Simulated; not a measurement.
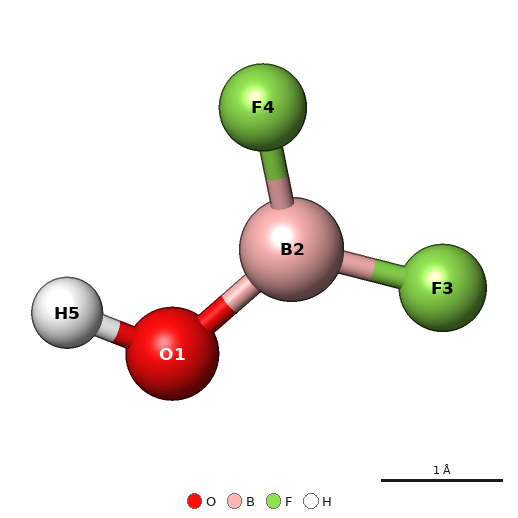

The view is orthographic, and the bar gives the scale. The geometry was computed by an optimisation with PBE-D4/def2-SVP. No frequency run is at hand to confirm it as a minimum.

Give an XYZ file in the frame of the picture: x to the right, y up, z towards the viewer, origin at the mean of the atomic positions.

```xyz
5
BF2HO
O   -0.62  -0.76  -0.29
B    0.37   0.11   0.01
F    1.63  -0.21  -0.27
F    0.13   1.29   0.60
H   -1.50  -0.42  -0.04
```

The run behind this (5 atoms in its input) needed 6 s on 2 threads (processor not recorded). The program was a development build.
